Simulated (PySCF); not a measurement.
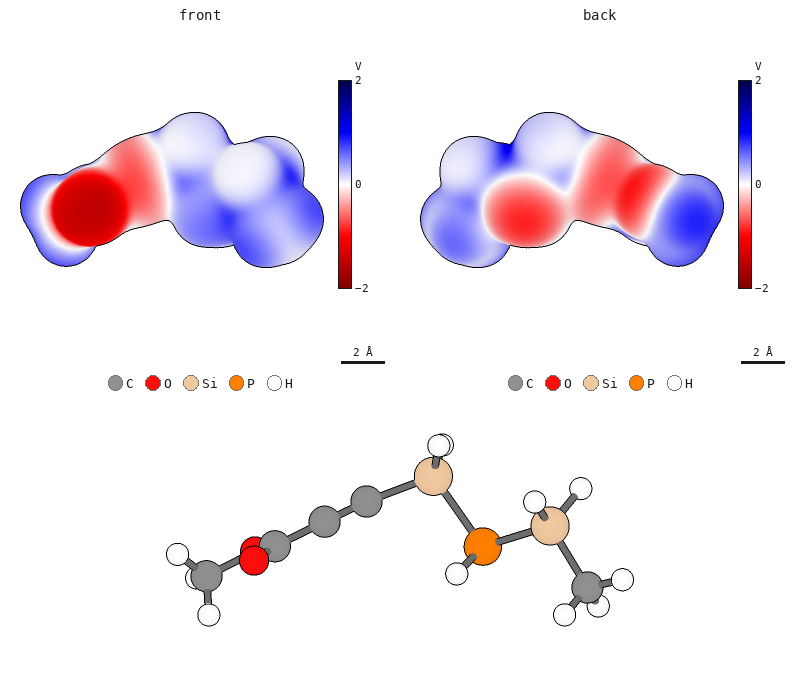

Figure 1: C5H11O2PSi2 (SMILES COC(=O)C#C[SiH2]P[SiH2]C). The electrostatic potential painted on the density surface at 0.001 e/bohr³, seen from the front and from behind; red is negative and blue positive. The bare structure is drawn below in the same view.

Geometry: GFN2-xTB.

These are results of PBE0/pcSseg-1, SCF density, gas phase, non-relativistic in PySCF, not measurements.

```xyz
21

C    -5.3512   -0.6223   -1.0792
O    -4.1740   -0.0002   -0.5904
C    -3.3635   -0.7796    0.1380
O    -3.5796   -1.9351    0.4008
C    -2.1898   -0.0540    0.5560
C    -1.1838    0.5015    0.9289
Si    0.4325    1.2959    1.3652
P     1.7805    0.7940   -0.3464
Si    3.7587    0.5043    0.6673
C     4.9112   -0.3428   -0.5795
H    -5.9715   -0.9701   -0.2503
H    -5.8760    0.1336   -1.6576
H    -5.0955   -1.4776   -1.7086
H     0.8305    0.7677    2.6751
H     0.2667    2.7496    1.3994
H     1.4505   -0.5472   -0.3789
H     4.2383    1.8447    1.0202
H     3.6642   -0.2975    1.8961
H     4.5553   -1.3377   -0.8341
H     4.9713    0.2300   -1.5010
H     5.9162   -0.4404   -0.1807
```

> Describe the electrostatic potential map.

The most negative region (about −1.5 V, or −35 kcal/mol for a unit charge) lies over O4, the most positive (about +1.1 V, or +25 kcal/mol for a unit charge) over Si7 and Si9. O4 is a likely acceptor of a hydrogen bond.

> How polar is the molecule by this calculation?

Its dipole moment is 1.18 D.

Run time: the PBE0/pcSseg-1 NMR shielding run behind this (21 atoms in its input) needed 2.3 min (wall time) on one thread of Arm Neoverse N1, with a peak memory of 1.2 GiB. The host was shared, so the time is rough.
